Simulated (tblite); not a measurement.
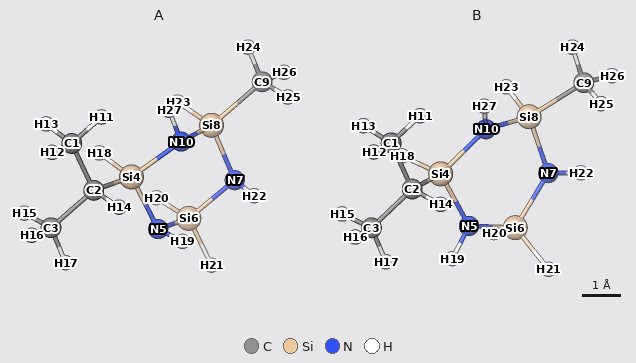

Two geometries of C$_{4}$H$_{17}$N$_{3}$Si$_{3}$, drawn at one scale. One is the start of a relaxation, the other its converged end. The picture is a ball-and-stick view, seen at a tilt.

All numbers below come from GFN2-xTB geometry optimisation, gas phase (tblite). 

> Which of the two is the end point?

Structure B is the relaxed one. The largest move after the best rigid fit is that of H22, 1.61 Å. Largest moves by element: H 1.61 Å, N 0.56 Å, Si 0.35 Å, C 0.28 Å. Some distances before and after: Si6–Si8 2.763 → 3.115 Å, Si4–Si6 2.767 → 3.090 Å, Si8–C9 1.843 → 1.894 Å, N5–Si6 1.676 → 1.725 Å. Bond angles that change, for instance: Si6–N7–Si8 110.5° → 128.8°, Si4–N5–Si6 111.0° → 127.1°, Si4–N10–Si8 110.7° → 123.2°. The energy falls by 122.7 kJ/mol in 91 geometry steps. Cost: 5.6 s on 1 thread of Intel(R) Xeon(R) Processor @ 2.50GHz (shared host).
